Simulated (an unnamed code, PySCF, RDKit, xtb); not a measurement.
# Isomers of C3H10BGeN, a sample narrowed down, part 2 of 3

A sample of isomers of C3H10BGeN is drawn. Aim: find which of them has the lowest free energy at 298.15 K, then its properties. The sample is small against all isomers, and the most stable one of this formula need not be in it.

xtb, the unnamed code and PySCF; isolated molecules. The steps go on from the part before.

**6. The relaxed candidates**

```csv
label,spin,r2SCAN-D4/def2-SVP (kcal/mol),"B3LYP-D3(BJ)/def2-SVP, relaxed (kcal/mol)",time
c291c,singlet,0.0,0.0,21 s
c252b,singlet,20.8,18.3,29 s
c739a,singlet,24.3,18.7,44 s
```

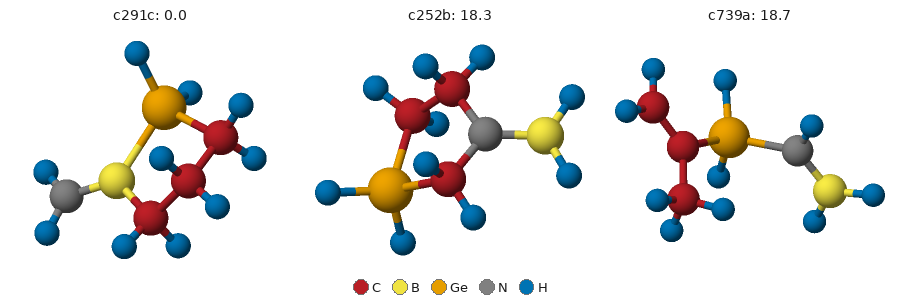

The relaxed structures, with energies at B3LYP-D3(BJ)/def2-SVP in kcal/mol.

**7. Harmonic analysis of the finalists**

The lowest few in one piece go on as finalists. In this search the thermal terms come from GFN2-xTB at its own nearest minimum. The first, c291c:

Contents of start.xyz:

```xyz
16
c291c
C     -0.065984    -0.624993    -1.389940
C      0.289557     0.847106    -1.705721
C     -0.347217     1.800714    -0.674570
B      0.142594    -0.929360     0.155253
Ge    -0.022322     0.925494     1.091282
N      0.382053    -2.189544     0.691033
H      0.461224    -3.027026     0.121107
H      0.494112    -2.367947     1.681562
H     -1.147893    -0.776664    -1.588024
H      0.463641    -1.326773    -2.059165
H      1.388432     0.962049    -1.670386
H     -0.009303     1.116824    -2.733984
H      0.051262     2.823264    -0.749401
H     -1.438353     1.860370    -0.828315
H      1.272350     1.476281     1.742897
H     -1.172413     1.169437     2.098625
```

On the command line:

```bash
$ xtb start.xyz --gfn 2 --ohess tight
```

The log of the run, shortened:

```text
[...]
         ::                     SUMMARY                     ::
         :::::::::::::::::::::::::::::::::::::::::::::::::::::
         :: total energy             -17.604766035986 Eh    ::
         :: gradient norm              0.000223804819 Eh/a0 ::
         :: HOMO-LUMO gap              4.246304329690 eV    ::
         ::.................................................::
         :: SCC energy               -17.826770971459 Eh    ::
         :: -> isotropic ES            0.031051438190 Eh    ::
         :: -> anisotropic ES          0.003850408839 Eh    ::
         :: -> anisotropic XC          0.008086645307 Eh    ::
         :: -> dispersion             -0.010300414718 Eh    ::
         :: repulsion energy           0.222004935474 Eh    ::
         :: add. restraining           0.000000000000 Eh    ::
         :: total charge              -0.000000000000 e     ::
         :::::::::::::::::::::::::::::::::::::::::::::::::::::
[...]
          | TOTAL ENERGY              -17.604766035993 Eh   |
          | TOTAL ENTHALPY            -17.468726918699 Eh   |
          | TOTAL FREE ENERGY         -17.509564859433 Eh   |
          | GRADIENT NORM               0.000223745499 Eh/α |
[...]
```

Hardware: 4 threads of Arm Neoverse V1, shared host.

**8. Thermal terms of the finalists**

As xtb prints them, at 298.15 K, with its own treatment of low modes:

```csv
label,SMILES,spin,lowest mode (cm⁻¹),zero-point (kcal/mol),G − E (kcal/mol)
c291c,N[B]1CC[CH2][GeH2]1,singlet,71,79.9,59.7
c252b,BN1C[CH2][GeH2][CH2]1,singlet,94,77.6,57.8
c739a,B[NH][GeH2][C](=C)C,singlet,33,75.0,53.3
```

**9. Energies at the top level**

Each finalist gets a single point at CCSD(T)/def2-SVP + MP2/def2-TZVPP - MP2/def2-SVP.

c291c, CCSD(T)/def2-SVP:

Contents of input.yaml:

```yaml
crystal:
  periodic: [false, false, false]
  atoms:
    - {symbol: C, position_ang: [-0.065984, -0.624993, -1.389940]}
    - {symbol: C, position_ang: [0.289557, 0.847106, -1.705721]}
    - {symbol: C, position_ang: [-0.347217, 1.800714, -0.674570]}
    - {symbol: B, position_ang: [0.142594, -0.929360, 0.155253]}
    - {symbol: Ge, position_ang: [-0.022322, 0.925494, 1.091282]}
    - {symbol: "N", position_ang: [0.382053, -2.189544, 0.691033]}
    - {symbol: H, position_ang: [0.461224, -3.027026, 0.121107]}
    - {symbol: H, position_ang: [0.494112, -2.367947, 1.681562]}
    - {symbol: H, position_ang: [-1.147893, -0.776664, -1.588024]}
    - {symbol: H, position_ang: [0.463641, -1.326773, -2.059165]}
    - {symbol: H, position_ang: [1.388432, 0.962049, -1.670386]}
    - {symbol: H, position_ang: [-0.009303, 1.116824, -2.733984]}
    - {symbol: H, position_ang: [0.051262, 2.823264, -0.749401]}
    - {symbol: H, position_ang: [-1.438353, 1.860370, -0.828315]}
    - {symbol: H, position_ang: [1.272350, 1.476281, 1.742897]}
    - {symbol: H, position_ang: [-1.172413, 1.169437, 2.098625]}
basis:
  gaussian: {orbitals: def2-SVP}
correlation: {method: ccsd_t, frozen_orbitals: {C: 1, B: 1, "N": 1, Ge: 9, H: 0}}
```

On the command line:

```bash
$ dft run input.yaml --threads 4 --pin off --max-ram 7830MiB --events-out events.jsonl --progress --plain --runs-dir runs
```

The log of the run, shortened:

```text
Warning: RAYON_NUM_THREADS=4 ignored (pool sized by the plan → 4); use --threads N
Functional definition: HF
  name "HF"
[...]
1562 factors; integrals over basis functions are off by at most 1.5e-3 eV
[...]
mean field -61866.69824064 eV, -2273.5592255892 hartree, gradient 5.8e-6 eV, S^2 0.000000; 0 other end points of the search recorded, 0 dependent functions left out
14 core orbitals not correlated: weight in the atoms' cores, before any rotation towards them, 1.000 or more for the frozen orbitals, at most 0.000 for the correlated occupied ones
reference -61866.69824064 eV, -2273.5592255892 hartree; 22, 22 occupied and 116, 116 virtual orbitals, 1562 factors
second order -24.79260653 eV of doubles, -0.00000000 eV of singles
cycle   1  -25.55837985 eV  change   -7.7e-1 eV  update   1.1e-1
[...]
cycle   9  -26.40069388 eV  change    3.7e-6 eV  update   1.8e-5
perturbative correction -0.85260723 eV, -0.0313327379 hartree
Total energy: -61893.95154175 eV, -2274.5607659322 hartree
```

Wall time 44 s (4 threads of Arm Neoverse V1, shared host); peak memory 1.4 GiB.

**10. c291c at MP2/def2-TZVPP**

input.yaml, as its differences from that of step 9:

```diff
@@ -8,3 +8,3 @@
     - {symbol: Ge, position_ang: [-0.022322, 0.925494, 1.091282]}
-    - {symbol: "N", position_ang: [0.382053, -2.189544, 0.691033]}
+    - {symbol: N, position_ang: [0.382053, -2.189544, 0.691033]}
     - {symbol: H, position_ang: [0.461224, -3.027026, 0.121107]}
@@ -20,3 +20,3 @@
 basis:
-  gaussian: {orbitals: def2-SVP}
-correlation: {method: ccsd_t, frozen_orbitals: {C: 1, B: 1, "N": 1, Ge: 9, H: 0}}
+  gaussian: {orbitals: def2-TZVPP}
+correlation: {method: mp2, frozen_orbitals: {C: 1, B: 1, "N": 1, Ge: 9, H: 0}}
```

On the command line:

```bash
$ dft run input.yaml --threads 4 --pin off --max-ram 7830MiB --events-out events.jsonl --progress --plain --runs-dir runs
```

The log of the run, shortened:

```text
Warning: RAYON_NUM_THREADS=4 ignored (pool sized by the plan → 4); use --threads N
Functional definition: HF
  name "HF"
[...]
2032 factors; integrals over basis functions are off by at most 1.2e-3 eV
[...]
mean field -61879.78096520 eV, -2274.0400068489 hartree, gradient 9.4e-7 eV, S^2 0.000000; 0 other end points of the search recorded, 0 dependent functions left out
14 core orbitals not correlated: weight in the atoms' cores, before any rotation towards them, 1.000 or more for the frozen orbitals, at most 0.000 for the correlated occupied ones
reference -61879.78096520 eV, -2274.0400068489 hartree; 22, 22 occupied and 307, 307 virtual orbitals, 2032 factors
second order -29.69970946 eV of doubles, -0.00000000 eV of singles
Total energy: -61909.48067466 eV, -2275.1314510404 hartree
```

It took 11 s on 4 threads of Arm Neoverse V1, shared host; peak memory 1.3 GiB.

**11. c252b at CCSD(T)/def2-SVP**

Contents of input.yaml:

```yaml
crystal:
  periodic: [false, false, false]
  atoms:
    - symbol: C
      position_ang: [1.720303, -0.849521, 1.309931]
    - symbol: C
      position_ang: [2.684352, -1.110674, 0.136137]
    - symbol: C
      position_ang: [0.783956, 0.991762, 0.042158]
    - symbol: B
      position_ang: [-0.783443, -0.748380, 0.994721]
    - symbol: Ge
      position_ang: [2.360975, 0.447002, -1.051633]
    - symbol: N
      position_ang: [0.491225, -0.214915, 0.819777]
    - symbol: H
      position_ang: [-1.732992, -0.176015, 0.516843]
    - symbol: H
      position_ang: [-0.907063, -1.775563, 1.617580]
    - symbol: H
      position_ang: [1.449812, -1.770065, 1.844697]
    - symbol: H
      position_ang: [2.208265, -0.174423, 2.038952]
    - symbol: H
      position_ang: [2.412471, -2.035554, -0.395018]
    - symbol: H
      position_ang: [3.728616, -1.197564, 0.467876]
    - symbol: H
      position_ang: [2.001270, 0.049548, -2.496801]
    - symbol: H
      position_ang: [3.495608, 1.492683, -1.058552]
    - symbol: H
      position_ang: [1.072372, 1.826870, 0.706307]
    - symbol: H
      position_ang: [-0.094644, 1.298272, -0.537553]
basis:
  gaussian:
    orbitals: def2-SVP
magnetization:
  spin_polarized: false
  initial_magnetization: 0
correlation:
  method: ccsd_t
  frozen_orbitals: {C: 1, B: 1, "N": 1, Ge: 9, H: 0}
```

On the command line:

```bash
$ dft run input.yaml --threads 4 --pin off --max-ram 7830MiB --events-out events.jsonl --progress --plain --runs-dir runs
```

The log of the run, shortened:

```text
Warning: RAYON_NUM_THREADS=4 ignored (pool sized by the plan → 4); use --threads N
Functional definition: HF
  name "HF"
[...]
1559 factors; integrals over basis functions are off by at most 1.5e-3 eV
[...]
mean field -61865.89258870 eV, -2273.5296184265 hartree, gradient 3.2e-6 eV, S^2 0.000000; 0 other end points of the search recorded, 0 dependent functions left out
14 core orbitals not correlated: weight in the atoms' cores, before any rotation towards them, 1.000 or more for the frozen orbitals, at most 0.000 for the correlated occupied ones
reference -61865.89258870 eV, -2273.5296184265 hartree; 22, 22 occupied and 116, 116 virtual orbitals, 1559 factors
second order -24.78932123 eV of doubles, -0.00000000 eV of singles
cycle   1  -25.49004446 eV  change   -7.0e-1 eV  update   1.2e-1
[...]
cycle   9  -26.40052574 eV  change    5.8e-6 eV  update   2.2e-5
perturbative correction -0.87187604 eV, -0.0320408535 hartree
Total energy: -61893.16499047 eV, -2274.5318607059 hartree
```

Wall time 46 s (4 threads of Arm Neoverse V1, shared host); peak memory 1.4 GiB.

**12. The ranking**

Energies in kcal/mol from c291c; G adds the thermal terms to the CCSD(T)/def2-SVP + MP2/def2-TZVPP - MP2/def2-SVP energy. The columns left of the relaxed level are at the tight-binding geometries.

```csv
label,SMILES,spin,GFN2-xTB,HF/STO-3G,r2SCAN-D4/def2-SVP,B3LYP-D3(BJ)/def2-SVP,HF/def2-SVP,MP2/def2-SVP,CCSD(T)/def2-SVP + MP2/def2-TZVPP - MP2/def2-SVP,G,share at equilibrium,T1
c291c,N[B]1CC[CH2][GeH2]1,singlet,0.0,0.0,0.0,0.0,0.0,0.0,0.0,0.0,100.0 %,0.011
c739a,B[NH][GeH2][C](=C)C,singlet,5.6,32.0,24.3,18.7,12.6,19.2,16.9,10.4,< 0.1 %,0.012
c252b,BN1C[CH2][GeH2][CH2]1,singlet,-10.1,5.7,20.8,18.3,18.6,18.7,18.8,16.8,< 0.1 %,0.012
```

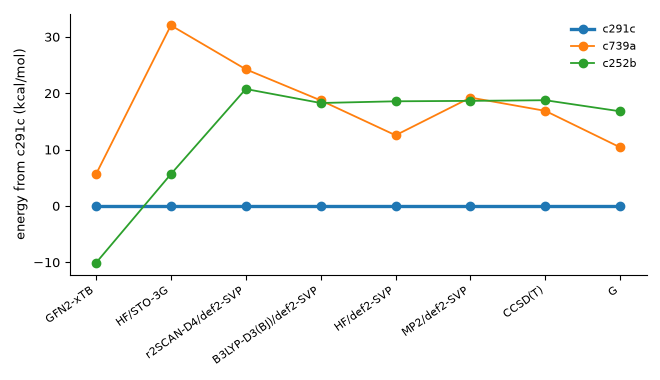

The finalists at each level, measured from c291c.

Lowest found: c291c, `N[B]1CC[CH2][GeH2]1`, a singlet. Bond lengths: C1–C2 1.547 Å, C2–C3 1.542 Å, C1–B4 1.589 Å, C3–Ge5 1.997 Å, B4–Ge5 2.084 Å, B4–N6 1.390 Å, N6–H7 1.016 Å, N6–H8 1.013 Å, C1–H9 1.110 Å, C1–H10 1.105 Å, C2–H11 1.105 Å, C2–H12 1.104 Å, C3–H13 1.100 Å, C3–H14 1.104 Å, Ge5–H15 1.551 Å, Ge5–H16 1.548 Å. Some angles: C1–C2–C3 110.9°, C2–C1–B4 110.5°, C2–C3–Ge5 104.7°, C1–B4–Ge5 104.8°, C1–B4–N6 124.8°, Ge5–B4–N6 130.3°, C3–Ge5–B4 90.3°, C1–C2–H11 108.7°, C1–C2–H12 111.1°, C3–C2–H11 109.0°.

```xyz
16

C    -0.0660   -0.6250   -1.3899
C     0.2896    0.8471   -1.7057
C    -0.3472    1.8007   -0.6746
B     0.1426   -0.9294    0.1553
Ge   -0.0223    0.9255    1.0913
N     0.3821   -2.1895    0.6910
H     0.4612   -3.0270    0.1211
H     0.4941   -2.3679    1.6816
H    -1.1479   -0.7767   -1.5880
H     0.4636   -1.3268   -2.0592
H     1.3884    0.9620   -1.6704
H    -0.0093    1.1168   -2.7340
H     0.0513    2.8233   -0.7494
H    -1.4384    1.8604   -0.8283
H     1.2724    1.4763    1.7429
H    -1.1724    1.1694    2.0986
```

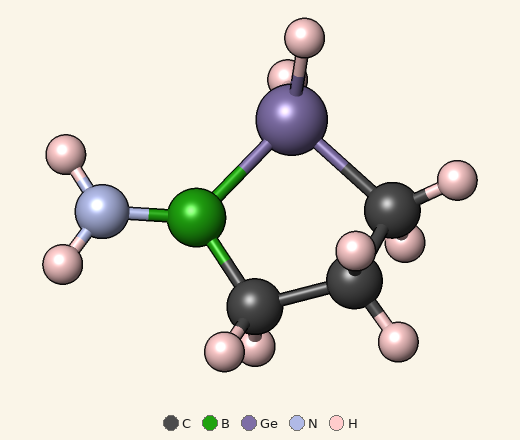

The lowest structure found, seen from a chosen angle (carbon dark grey, boron green, germanium purple, nitrogen light blue, hydrogen pink).

**13. Density, orbitals and dipole (PBE0/def2-SVPD)**

Contents of input.yaml:

```yaml
crystal:
  periodic: [false, false, false]
  atoms:
    - {symbol: C, position_ang: [-0.065984, -0.624993, -1.389940]}
    - {symbol: C, position_ang: [0.289557, 0.847106, -1.705721]}
    - {symbol: C, position_ang: [-0.347217, 1.800714, -0.674570]}
    - {symbol: B, position_ang: [0.142594, -0.929360, 0.155253]}
    - {symbol: Ge, position_ang: [-0.022322, 0.925494, 1.091282]}
    - {symbol: N, position_ang: [0.382053, -2.189544, 0.691033]}
    - {symbol: H, position_ang: [0.461224, -3.027026, 0.121107]}
    - {symbol: H, position_ang: [0.494112, -2.367947, 1.681562]}
    - {symbol: H, position_ang: [-1.147893, -0.776664, -1.588024]}
    - {symbol: H, position_ang: [0.463641, -1.326773, -2.059165]}
    - {symbol: H, position_ang: [1.388432, 0.962049, -1.670386]}
    - {symbol: H, position_ang: [-0.009303, 1.116824, -2.733984]}
    - {symbol: H, position_ang: [0.051262, 2.823264, -0.749401]}
    - {symbol: H, position_ang: [-1.438353, 1.860370, -0.828315]}
    - {symbol: H, position_ang: [1.272350, 1.476281, 1.742897]}
    - {symbol: H, position_ang: [-1.172413, 1.169437, 2.098625]}
basis:
  gaussian:
    orbitals: def2-SVPD
hamiltonian:
  xc: {name: PBE0}
output:
  forces: true
  orbitals: {seedname: orbitals}
```

On the command line:

```bash
$ dft run input.yaml --threads 4 --pin off --max-ram 7830MiB --events-out events.jsonl --progress --plain --runs-dir runs
```

The log of the run, shortened:

```text
Warning: RAYON_NUM_THREADS=4 ignored (pool sized by the plan → 4); use --threads N
Functional definition: PBE0
  name "PBE0"
[...]
1925 factors; their error is unknown
[...]
mean field -61935.65042274 eV, -2276.0931715439 hartree, gradient 4.2e-5 eV, S^2 0.000000; 0 other end points of the search recorded, 0 dependent functions left out
[...]
reference -61935.65046612 eV, -2276.0931731382 hartree; 36, 36 occupied and 182, 182 virtual orbitals, 1925 factors
[...]
Atom 11 at    -0.009303     1.116824    -2.733984 Å, force     0.007392    -0.027803     0.077631 eV/Å
Atom 12 at     0.051262     2.823264    -0.749401 Å, force    -0.010160    -0.061378     0.000271 eV/Å
Atom 13 at    -1.438353     1.860370    -0.828315 Å, force     0.053470    -0.003483    -0.007947 eV/Å
Atom 14 at     1.272350     1.476281     1.742897 Å, force    -0.056841    -0.032458    -0.037036 eV/Å
Atom 15 at    -1.172413     1.169437     2.098625 Å, force     0.055655    -0.023721    -0.051620 eV/Å
Dipole moment:     0.041845    -0.474063    -0.056545 e Å
```

Wall time 7.2 s (4 threads of Arm Neoverse V1, shared host); peak memory 0.79 GiB.

(Continued in part 3 of 3.)
